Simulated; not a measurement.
# Into the molecule: oligoyne with one unit, acetylide ends, between Co electrodes

The density of states of oligoyne with one unit, acetylide ends, between Co electrodes, layer by layer along the current (PBE). Dotted lines bound the molecule, the dashed one is the Fermi level; the scale's end colour stands for higher values too.

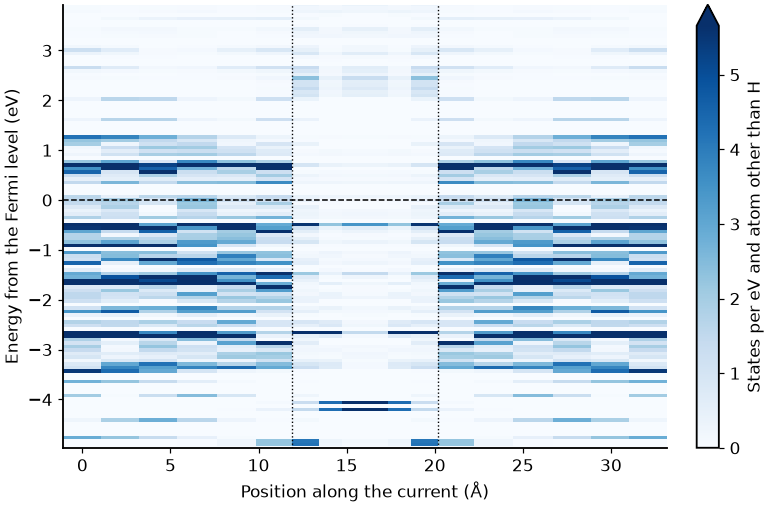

Within 0.15 eV of the Fermi level the electrodes' full layers have 0.65 to 1.7 states per eV and atom. In the molecule's layers it is 0.075 to 0.24, counted for each atom other than hydrogen. How many electrons get through, the map alone doesn't tell. Semilocal functionals put a molecule's levels too close to the Fermi level, which as a rule makes such junctions conduct too well.

Values given without a source come from calculations.

Measured cost: 4.9 min on 8 threads of Arm Neoverse V2, shared host (SCF, transmission and DOS, PBE, spin-polarised, Co2C, 18 atoms, k-mesh 1×1×3, cutoff 340 eV).
